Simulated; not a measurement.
Molecular dynamics, with input and output: Si3NH9O (part 1 of 2)

Si3NH9O, computed with RKS LDA/cc-pVDZ.

It belongs to a series of runs on one base structure; here: dynamics from the highest image of the converged band.

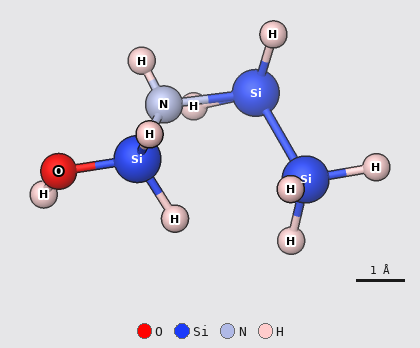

Fig. 1: The starting structure (ball-and-stick view, seen at a tilt). Bond lengths as drawn: H–N 1.03 Å, H–O 0.98 Å, H–Si 1.51 to 1.62 Å, N–Si 1.76 to 1.97 Å, O–Si 1.68 Å and Si–Si 2.34 Å.

**Input**
```yaml
crystal:
  periodic: [false, false, false]
  atoms:
    - { symbol: O, position_ang: [-2.387179, -0.137545, 2.055674] }
    - { symbol: Si, position_ang: [-1.351795, -0.182969, 0.737437] }
    - { symbol: "N", position_ang: [0.290927, -0.668076, 1.161527] }
    - { symbol: Si, position_ang: [1.753295, -0.510281, -0.154967] }
    - { symbol: Si, position_ang: [0.914536, 0.857098, -1.860744] }
    - { symbol: H, position_ang: [-2.20768, 0.580446, 2.693994] }
    - { symbol: H, position_ang: [-1.173661, 1.172469, 0.093218] }
    - { symbol: H, position_ang: [-1.98228, -1.182899, -0.197818] }
    - { symbol: H, position_ang: [0.401074, -1.548759, 1.69056] }
    - { symbol: H, position_ang: [1.528609, -0.049403, 1.382601] }
    - { symbol: H, position_ang: [1.873856, -1.910238, -0.750438] }
    - { symbol: H, position_ang: [0.74372, 2.281421, -1.383909] }
    - { symbol: H, position_ang: [-0.388458, 0.410548, -2.492108] }
    - { symbol: H, position_ang: [1.972038, 0.858989, -2.946326] }
basis:
  gaussian: { orbitals: cc-pVDZ }
hamiltonian:
  xc: lda
md:
  timestep: 0.5
  n_steps: 102
  ensemble: nve
  temperature: 300.0
  initial_velocities: maxwell_boltzmann
  seed: 4404
```

Run as:
```bash
dft run input.yaml --threads 2 --pin off --max-ram 3072MiB --backend cpu --events-out ev --progress --plain --runs-dir out
```

**Log**
```
Engine: dft, x86_64-unknown-linux-gnu
Functional definition: SPW92
  exchange = slater_x
  correlation = pw_c
1569 factors; their error is unknown
mean field evaluation 1: about -27179.8563 eV, gradient 7.9e1 eV
mean field evaluation 2: about -27110.5970 eV, gradient 1.8e2 eV
mean field evaluation 4: about -27190.5216 eV, gradient 2.0e1 eV
mean field evaluation 8: about -27192.0965 eV, gradient 1.9e-1 eV
mean field evaluation 16: about -27192.0595 eV, gradient 6.4e-4 eV
mean field -27192.05949899 eV, -999.2897551480 hartree, gradient 3.7e-5 eV, S^2 0.000000; 0 other end points of the search recorded, 0 dependent functions left out
the calculation of the forces begins
reference -27192.05954285 eV, -999.2897567598 hartree; 33, 33 occupied and 94, 94 virtual orbitals, 1569 factors
md step     0: t =     0.00 fs  T =   300.0 K  F+E_penalty+E_count = -27192.05949899 eV  E_kin = 0.465336 eV  conserved = -27191.59416300 eV  (29 SCF iters)
these checks for a lower state are left out or cut short: starts, cluster_reference, orbital_swaps, neighbouring_geometries, increment
1569 factors; their error is unknown
mean field -27192.05515282 eV, -999.2895954293 hartree, gradient 1.5e-5 eV, S^2 0.000000; 0 other end points of the search recorded, 0 dependent functions left out
the calculation of the forces begins
reference -27192.05519659 eV, -999.2895970377 hartree; 33, 33 occupied and 94, 94 virtual orbitals, 1569 factors
md step     1: t =     0.50 fs  T =   297.2 K  F+E_penalty+E_count = -27192.05515282 eV  E_kin = 0.461060 eV  conserved = -27191.59409307 eV  (31 SCF iters)
[... from here on the SCF iterations and repeated set-up lines of each step are left out, up to the last step ...]
md step     2: t =     1.00 fs  T =   289.8 K  F+E_penalty+E_count = -27192.04341715 eV  E_kin = 0.449511 eV  conserved = -27191.59390590 eV  (31 SCF iters)
md step     3: t =     1.50 fs  T =   279.5 K  F+E_penalty+E_count = -27192.02721138 eV  E_kin = 0.433551 eV  conserved = -27191.59366064 eV  (30 SCF iters)
md step     4: t =     2.00 fs  T =   268.8 K  F+E_penalty+E_count = -27192.01035398 eV  E_kin = 0.416915 eV  conserved = -27191.59343907 eV  (31 SCF iters)
md step     5: t =     2.50 fs  T =   259.8 K  F+E_penalty+E_count = -27191.99631670 eV  E_kin = 0.403016 eV  conserved = -27191.59330021 eV  (31 SCF iters)
md step     6: t =     3.00 fs  T =   254.1 K  F+E_penalty+E_count = -27191.98731830 eV  E_kin = 0.394069 eV  conserved = -27191.59324906 eV  (31 SCF iters)
md step     7: t =     3.50 fs  T =   252.1 K  F+E_penalty+E_count = -27191.98423642 eV  E_kin = 0.390995 eV  conserved = -27191.59324156 eV  (31 SCF iters)
md step     8: t =     4.00 fs  T =   254.0 K  F+E_penalty+E_count = -27191.98727022 eV  E_kin = 0.394050 eV  conserved = -27191.59322029 eV  (31 SCF iters)
md step     9: t =     4.50 fs  T =   260.2 K  F+E_penalty+E_count = -27191.99681813 eV  E_kin = 0.403666 eV  conserved = -27191.59315238 eV  (31 SCF iters)
md step    10: t =     5.00 fs  T =   271.4 K  F+E_penalty+E_count = -27192.01400336 eV  E_kin = 0.420958 eV  conserved = -27191.59304563 eV  (30 SCF iters)
md step    11: t =     5.50 fs  T =   288.6 K  F+E_penalty+E_count = -27192.04059053 eV  E_kin = 0.447645 eV  conserved = -27191.59294527 eV  (30 SCF iters)
md step    12: t =     6.00 fs  T =   312.9 K  F+E_penalty+E_count = -27192.07833677 eV  E_kin = 0.485412 eV  conserved = -27191.59292490 eV  (30 SCF iters)
md step    13: t =     6.50 fs  T =   344.8 K  F+E_penalty+E_count = -27192.12792085 eV  E_kin = 0.534838 eV  conserved = -27191.59308238 eV  (30 SCF iters)
md step    14: t =     7.00 fs  T =   383.0 K  F+E_penalty+E_count = -27192.18756001 eV  E_kin = 0.594028 eV  conserved = -27191.59353227 eV  (31 SCF iters)
md step    15: t =     7.50 fs  T =   423.7 K  F+E_penalty+E_count = -27192.25150098 eV  E_kin = 0.657138 eV  conserved = -27191.59436267 eV  (31 SCF iters)
md step    16: t =     8.00 fs  T =   460.0 K  F+E_penalty+E_count = -27192.30908714 eV  E_kin = 0.713578 eV  conserved = -27191.59550919 eV  (30 SCF iters)
md step    17: t =     8.50 fs  T =   483.3 K  F+E_penalty+E_count = -27192.34625105 eV  E_kin = 0.749712 eV  conserved = -27191.59653936 eV  (30 SCF iters)
md step    18: t =     9.00 fs  T =   487.2 K  F+E_penalty+E_count = -27192.35227868 eV  E_kin = 0.755728 eV  conserved = -27191.59655060 eV  (30 SCF iters)
md step    19: t =     9.50 fs  T =   475.6 K  F+E_penalty+E_count = -27192.33246534 eV  E_kin = 0.737748 eV  conserved = -27191.59471771 eV  (30 SCF iters)
md step    20: t =    10.00 fs  T =   468.2 K  F+E_penalty+E_count = -27192.31786895 eV  E_kin = 0.726161 eV  conserved = -27191.59170765 eV  (30 SCF iters)
md step    21: t =    10.50 fs  T =   492.0 K  F+E_penalty+E_count = -27192.35334286 eV  E_kin = 0.763164 eV  conserved = -27191.59017931 eV  (30 SCF iters)
md step    22: t =    11.00 fs  T =   559.7 K  F+E_penalty+E_count = -27192.46029459 eV  E_kin = 0.868199 eV  conserved = -27191.59209530 eV  (30 SCF iters)
md step    23: t =    11.50 fs  T =   654.4 K  F+E_penalty+E_count = -27192.61109018 eV  E_kin = 1.015125 eV  conserved = -27191.59596542 eV  (30 SCF iters)
md step    24: t =    12.00 fs  T =   741.9 K  F+E_penalty+E_count = -27192.74955658 eV  E_kin = 1.150765 eV  conserved = -27191.59879208 eV  (30 SCF iters)
md step    25: t =    12.50 fs  T =   795.1 K  F+E_penalty+E_count = -27192.83260881 eV  E_kin = 1.233266 eV  conserved = -27191.59934234 eV  (30 SCF iters)
md step    26: t =    13.00 fs  T =   806.7 K  F+E_penalty+E_count = -27192.84949164 eV  E_kin = 1.251215 eV  conserved = -27191.59827656 eV  (29 SCF iters)
md step    27: t =    13.50 fs  T =   784.9 K  F+E_penalty+E_count = -27192.81414927 eV  E_kin = 1.217487 eV  conserved = -27191.59666264 eV  (30 SCF iters)
md step    28: t =    14.00 fs  T =   744.5 K  F+E_penalty+E_count = -27192.75005898 eV  E_kin = 1.154883 eV  conserved = -27191.59517580 eV  (30 SCF iters)
md step    29: t =    14.50 fs  T =   700.0 K  F+E_penalty+E_count = -27192.67979851 eV  E_kin = 1.085730 eV  conserved = -27191.59406863 eV  (30 SCF iters)
md step    30: t =    15.00 fs  T =   662.3 K  F+E_penalty+E_count = -27192.62068744 eV  E_kin = 1.027322 eV  conserved = -27191.59336511 eV  (30 SCF iters)
md step    31: t =    15.50 fs  T =   638.9 K  F+E_penalty+E_count = -27192.58399544 eV  E_kin = 0.990984 eV  conserved = -27191.59301189 eV  (31 SCF iters)
md step    32: t =    16.00 fs  T =   633.4 K  F+E_penalty+E_count = -27192.57550529 eV  E_kin = 0.982554 eV  conserved = -27191.59295112 eV  (31 SCF iters)
md step    33: t =    16.50 fs  T =   646.7 K  F+E_penalty+E_count = -27192.59626564 eV  E_kin = 1.003113 eV  conserved = -27191.59315277 eV  (31 SCF iters)
md step    34: t =    17.00 fs  T =   676.5 K  F+E_penalty+E_count = -27192.64301804 eV  E_kin = 1.049392 eV  conserved = -27191.59362588 eV  (31 SCF iters)
md step    35: t =    17.50 fs  T =   718.0 K  F+E_penalty+E_count = -27192.70811934 eV  E_kin = 1.113703 eV  conserved = -27191.59441643 eV  (30 SCF iters)
md step    36: t =    18.00 fs  T =   763.0 K  F+E_penalty+E_count = -27192.77901860 eV  E_kin = 1.183440 eV  conserved = -27191.59557867 eV  (30 SCF iters)
md step    37: t =    18.50 fs  T =   799.9 K  F+E_penalty+E_count = -27192.83776978 eV  E_kin = 1.240680 eV  conserved = -27191.59709020 eV  (30 SCF iters)
md step    38: t =    19.00 fs  T =   814.5 K  F+E_penalty+E_count = -27192.86197119 eV  E_kin = 1.263316 eV  conserved = -27191.59865489 eV  (30 SCF iters)
md step    39: t =    19.50 fs  T =   793.3 K  F+E_penalty+E_count = -27192.83001310 eV  E_kin = 1.230560 eV  conserved = -27191.59945287 eV  (31 SCF iters)
md step    40: t =    20.00 fs  T =   732.1 K  F+E_penalty+E_count = -27192.73378592 eV  E_kin = 1.135545 eV  conserved = -27191.59824064 eV  (29 SCF iters)
md step    41: t =    20.50 fs  T =   645.6 K  F+E_penalty+E_count = -27192.59595137 eV  E_kin = 1.001389 eV  conserved = -27191.59456232 eV  (30 SCF iters)
md step    42: t =    21.00 fs  T =   569.3 K  F+E_penalty+E_count = -27192.47359591 eV  E_kin = 0.883064 eV  conserved = -27191.59053187 eV  (29 SCF iters)
md step    43: t =    21.50 fs  T =   539.0 K  F+E_penalty+E_count = -27192.42589542 eV  E_kin = 0.836115 eV  conserved = -27191.58978065 eV  (30 SCF iters)
md step    44: t =    22.00 fs  T =   561.4 K  F+E_penalty+E_count = -27192.46377301 eV  E_kin = 0.870822 eV  conserved = -27191.59295095 eV  (29 SCF iters)
md step    45: t =    22.50 fs  T =   608.7 K  F+E_penalty+E_count = -27192.54096676 eV  E_kin = 0.944160 eV  conserved = -27191.59680654 eV  (29 SCF iters)
md step    46: t =    23.00 fs  T =   644.4 K  F+E_penalty+E_count = -27192.59811658 eV  E_kin = 0.999549 eV  conserved = -27191.59856742 eV  (29 SCF iters)
md step    47: t =    23.50 fs  T =   648.4 K  F+E_penalty+E_count = -27192.60389487 eV  E_kin = 1.005760 eV  conserved = -27191.59813502 eV  (30 SCF iters)
md step    48: t =    24.00 fs  T =   620.9 K  F+E_penalty+E_count = -27192.55984539 eV  E_kin = 0.963155 eV  conserved = -27191.59669076 eV  (30 SCF iters)
md step    49: t =    24.50 fs  T =   573.5 K  F+E_penalty+E_count = -27192.48475698 eV  E_kin = 0.889567 eV  conserved = -27191.59518973 eV  (30 SCF iters)
md step    50: t =    25.00 fs  T =   519.7 K  F+E_penalty+E_count = -27192.40021497 eV  E_kin = 0.806185 eV  conserved = -27191.59403024 eV  (31 SCF iters)
md step    51: t =    25.50 fs  T =   471.0 K  F+E_penalty+E_count = -27192.32376831 eV  E_kin = 0.730507 eV  conserved = -27191.59326086 eV  (31 SCF iters)
md step    52: t =    26.00 fs  T =   435.0 K  F+E_penalty+E_count = -27192.26749699 eV  E_kin = 0.674694 eV  conserved = -27191.59280312 eV  (31 SCF iters)
md step    53: t =    26.50 fs  T =   416.6 K  F+E_penalty+E_count = -27192.23879728 eV  E_kin = 0.646226 eV  conserved = -27191.59257089 eV  (30 SCF iters)
md step    54: t =    27.00 fs  T =   418.4 K  F+E_penalty+E_count = -27192.24148981 eV  E_kin = 0.648968 eV  conserved = -27191.59252208 eV  (30 SCF iters)
md step    55: t =    27.50 fs  T =   440.8 K  F+E_penalty+E_count = -27192.27637381 eV  E_kin = 0.683693 eV  conserved = -27191.59268098 eV  (31 SCF iters)
md step    56: t =    28.00 fs  T =   482.0 K  F+E_penalty+E_count = -27192.34083298 eV  E_kin = 0.747690 eV  conserved = -27191.59314346 eV  (31 SCF iters)
md step    57: t =    28.50 fs  T =   537.3 K  F+E_penalty+E_count = -27192.42744399 eV  E_kin = 0.833400 eV  conserved = -27191.59404383 eV  (30 SCF iters)
md step    58: t =    29.00 fs  T =   597.4 K  F+E_penalty+E_count = -27192.52216766 eV  E_kin = 0.926716 eV  conserved = -27191.59545140 eV  (30 SCF iters)
md step    59: t =    29.50 fs  T =   648.9 K  F+E_penalty+E_count = -27192.60375414 eV  E_kin = 1.006574 eV  conserved = -27191.59718049 eV  (30 SCF iters)
md step    60: t =    30.00 fs  T =   676.0 K  F+E_penalty+E_count = -27192.64718133 eV  E_kin = 1.048613 eV  conserved = -27191.59856800 eV  (31 SCF iters)
md step    61: t =    30.50 fs  T =   667.6 K  F+E_penalty+E_count = -27192.63405299 eV  E_kin = 1.035568 eV  conserved = -27191.59848483 eV  (29 SCF iters)
md step    62: t =    31.00 fs  T =   627.1 K  F+E_penalty+E_count = -27192.56879940 eV  E_kin = 0.972672 eV  conserved = -27191.59612734 eV  (29 SCF iters)
md step    63: t =    31.50 fs  T =   577.5 K  F+E_penalty+E_count = -27192.48835040 eV  E_kin = 0.895797 eV  conserved = -27191.59255390 eV  (29 SCF iters)
md step    64: t =    32.00 fs  T =   550.7 K  F+E_penalty+E_count = -27192.44494275 eV  E_kin = 0.854180 eV  conserved = -27191.59076304 eV  (29 SCF iters)
md step    65: t =    32.50 fs  T =   562.0 K  F+E_penalty+E_count = -27192.46417353 eV  E_kin = 0.871703 eV  conserved = -27191.59247037 eV  (30 SCF iters)
md step    66: t =    33.00 fs  T =   597.0 K  F+E_penalty+E_count = -27192.52184352 eV  E_kin = 0.926023 eV  conserved = -27191.59582079 eV  (30 SCF iters)
md step    67: t =    33.50 fs  T =   625.9 K  F+E_penalty+E_count = -27192.56876711 eV  E_kin = 0.970783 eV  conserved = -27191.59798454 eV  (29 SCF iters)
md step    68: t =    34.00 fs  T =   627.0 K  F+E_penalty+E_count = -27192.57065129 eV  E_kin = 0.972558 eV  conserved = -27191.59809341 eV  (30 SCF iters)
md step    69: t =    34.50 fs  T =   596.9 K  F+E_penalty+E_count = -27192.52280070 eV  E_kin = 0.925887 eV  conserved = -27191.59691382 eV  (30 SCF iters)
md step    70: t =    35.00 fs  T =   545.1 K  F+E_penalty+E_count = -27192.44087140 eV  E_kin = 0.845468 eV  conserved = -27191.59540312 eV  (30 SCF iters)
md step    71: t =    35.50 fs  T =   485.4 K  F+E_penalty+E_count = -27192.34703391 eV  E_kin = 0.752951 eV  conserved = -27191.59408316 eV  (30 SCF iters)
md step    72: t =    36.00 fs  T =   431.0 K  F+E_penalty+E_count = -27192.26160097 eV  E_kin = 0.668496 eV  conserved = -27191.59310502 eV  (31 SCF iters)
md step    73: t =    36.50 fs  T =   391.7 K  F+E_penalty+E_count = -27192.20007576 eV  E_kin = 0.607605 eV  conserved = -27191.59247069 eV  (31 SCF iters)
md step    74: t =    37.00 fs  T =   374.2 K  F+E_penalty+E_count = -27192.17263743 eV  E_kin = 0.580453 eV  conserved = -27191.59218467 eV  (31 SCF iters)
md step    75: t =    37.50 fs  T =   381.3 K  F+E_penalty+E_count = -27192.18380711 eV  E_kin = 0.591497 eV  conserved = -27191.59230993 eV  (31 SCF iters)
md step    76: t =    38.00 fs  T =   411.6 K  F+E_penalty+E_count = -27192.23142147 eV  E_kin = 0.638467 eV  conserved = -27191.59295459 eV  (30 SCF iters)
md step    77: t =    38.50 fs  T =   458.3 K  F+E_penalty+E_count = -27192.30511490 eV  E_kin = 0.710897 eV  conserved = -27191.59421798 eV  (30 SCF iters)
md step    78: t =    39.00 fs  T =   508.7 K  F+E_penalty+E_count = -27192.38519067 eV  E_kin = 0.789096 eV  conserved = -27191.59609494 eV  (30 SCF iters)
md step    79: t =    39.50 fs  T =   544.9 K  F+E_penalty+E_count = -27192.44347295 eV  E_kin = 0.845190 eV  conserved = -27191.59828249 eV  (30 SCF iters)
md step    80: t =    40.00 fs  T =   547.5 K  F+E_penalty+E_count = -27192.44909806 eV  E_kin = 0.849221 eV  conserved = -27191.59987688 eV  (30 SCF iters)
md step    81: t =    40.50 fs  T =   505.4 K  F+E_penalty+E_count = -27192.38319924 eV  E_kin = 0.783873 eV  conserved = -27191.59932610 eV  (31 SCF iters)
md step    82: t =    41.00 fs  T =   429.2 K  F+E_penalty+E_count = -27192.26129471 eV  E_kin = 0.665665 eV  conserved = -27191.59563007 eV  (30 SCF iters)
md step    83: t =    41.50 fs  T =   356.7 K  F+E_penalty+E_count = -27192.14411828 eV  E_kin = 0.553360 eV  conserved = -27191.59075811 eV  (31 SCF iters)
md step    84: t =    42.00 fs  T =   332.7 K  F+E_penalty+E_count = -27192.10524730 eV  E_kin = 0.515988 eV  conserved = -27191.58925926 eV  (31 SCF iters)
md step    85: t =    42.50 fs  T =   370.2 K  F+E_penalty+E_count = -27192.16687220 eV  E_kin = 0.574251 eV  conserved = -27191.59262117 eV  (31 SCF iters)
md step    86: t =    43.00 fs  T =   439.9 K  F+E_penalty+E_count = -27192.27949899 eV  E_kin = 0.682402 eV  conserved = -27191.59709681 eV  (30 SCF iters)
md step    87: t =    43.50 fs  T =   499.1 K  F+E_penalty+E_count = -27192.37323719 eV  E_kin = 0.774119 eV  conserved = -27191.59911827 eV  (30 SCF iters)
md step    88: t =    44.00 fs  T =   523.7 K  F+E_penalty+E_count = -27192.41079664 eV  E_kin = 0.812248 eV  conserved = -27191.59854890 eV  (31 SCF iters)
md step    89: t =    44.50 fs  T =   514.0 K  F+E_penalty+E_count = -27192.39414689 eV  E_kin = 0.797279 eV  conserved = -27191.59686765 eV  (30 SCF iters)
md step    90: t =    45.00 fs  T =   483.4 K  F+E_penalty+E_count = -27192.34497030 eV  E_kin = 0.749789 eV  conserved = -27191.59518173 eV  (30 SCF iters)
md step    91: t =    45.50 fs  T =   447.3 K  F+E_penalty+E_count = -27192.28763327 eV  E_kin = 0.693748 eV  conserved = -27191.59388523 eV  (30 SCF iters)
md step    92: t =    46.00 fs  T =   418.4 K  F+E_penalty+E_count = -27192.24195581 eV  E_kin = 0.648940 eV  conserved = -27191.59301601 eV  (30 SCF iters)
md step    93: t =    46.50 fs  T =   405.6 K  F+E_penalty+E_count = -27192.22165246 eV  E_kin = 0.629102 eV  conserved = -27191.59255040 eV  (30 SCF iters)
md step    94: t =    47.00 fs  T =   413.7 K  F+E_penalty+E_count = -27192.23417960 eV  E_kin = 0.641681 eV  conserved = -27191.59249887 eV  (29 SCF iters)
md step    95: t =    47.50 fs  T =   443.2 K  F+E_penalty+E_count = -27192.28037324 eV  E_kin = 0.687473 eV  conserved = -27191.59290033 eV  (30 SCF iters)
md step    96: t =    48.00 fs  T =   490.0 K  F+E_penalty+E_count = -27192.35385542 eV  E_kin = 0.760059 eV  conserved = -27191.59379691 eV  (30 SCF iters)
md step    97: t =    48.50 fs  T =   545.0 K  F+E_penalty+E_count = -27192.44058814 eV  E_kin = 0.845391 eV  conserved = -27191.59519680 eV  (28 SCF iters)
md step    98: t =    49.00 fs  T =   594.6 K  F+E_penalty+E_count = -27192.51925477 eV  E_kin = 0.922300 eV  conserved = -27191.59695457 eV  (29 SCF iters)
md step    99: t =    49.50 fs  T =   622.6 K  F+E_penalty+E_count = -27192.56433188 eV  E_kin = 0.965801 eV  conserved = -27191.59853064 eV  (29 SCF iters)
md step   100: t =    50.00 fs  T =   616.6 K  F+E_penalty+E_count = -27192.55518271 eV  E_kin = 0.956368 eV  conserved = -27191.59881459 eV  (30 SCF iters)
md step   101: t =    50.50 fs  T =   577.6 K  F+E_penalty+E_count = -27192.49261549 eV  E_kin = 0.895931 eV  conserved = -27191.59668430 eV  (31 SCF iters)
these checks for a lower state are left out or cut short: starts, cluster_reference, orbital_swaps, neighbouring_geometries, increment
1569 factors; their error is unknown
mean field -27192.41313496 eV, -999.3027510302 hartree, gradient 1.4e-5 eV, S^2 0.000000; 0 other end points of the search recorded, 0 dependent functions left out
the calculation of the forces begins
reference -27192.41317753 eV, -999.3027525946 hartree; 33, 33 occupied and 94, 94 virtual orbitals, 1569 factors
1569 factors; their error is unknown
mean field evaluation 832: about -27192.4517 eV, gradient 8.9e-2 eV
mean field -27192.41313496 eV, -999.3027510302 hartree, gradient 1.4e-5 eV, S^2 0.000000; 1 other end points of the search recorded, 0 dependent functions left out
the calculation of the forces begins
reference -27192.41317753 eV, -999.3027525946 hartree; 33, 33 occupied and 94, 94 virtual orbitals, 1569 factors
md step   102: t =    51.00 fs  T =   528.9 K  F+E_penalty+E_count = -27192.41313496 eV  E_kin = 0.820381 eV  conserved = -27191.59275371 eV  (29 SCF iters)
```

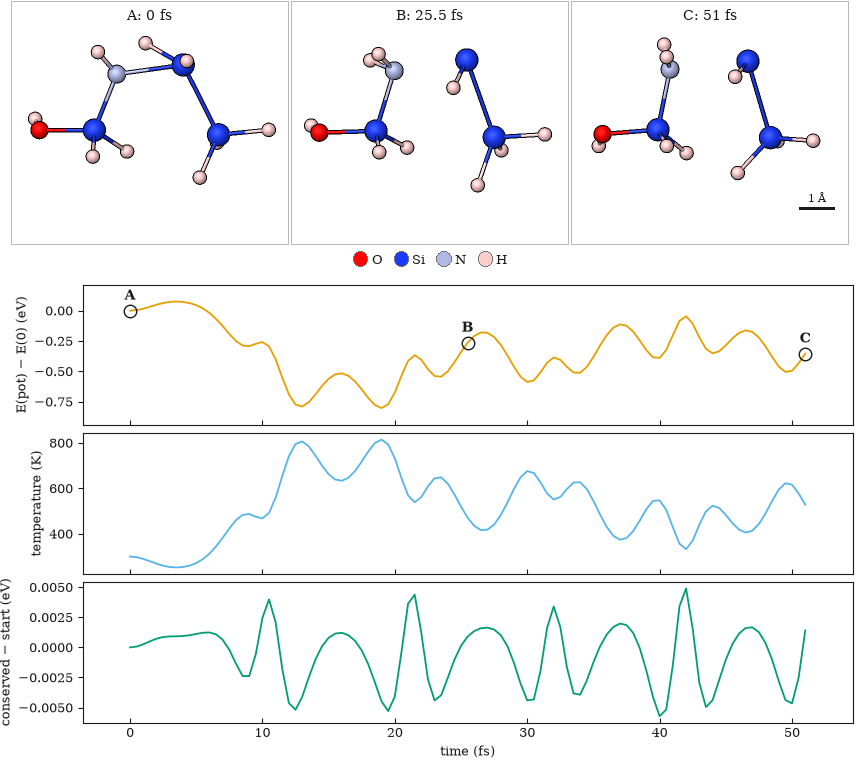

Fig. 2: Frames of the molecular dynamics (ball-and-stick, seen at a tilt) above the curves, on which the letters mark them. The trajectory kept here has 103 frames over 51 fs. The temperature starts at 300 K, ranges from 252 to 814 K and averages 504 K over the second half. The potential energy ends 0.354 eV below its first value. The conserved quantity stays within 0.011 eV. After an unweighted best fit of the last frame on the first, the root-mean-square displacement is 0.50 Å, and H10 has moved furthest (1.00 Å).

The LDA/cc-pVDZ dynamics run behind this (14 atoms in its input) needed 8.7 min of wall time on 2 threads of AMD EPYC 7571, with a peak memory of 0.21 GiB. The host was shared, and the program was a development build.
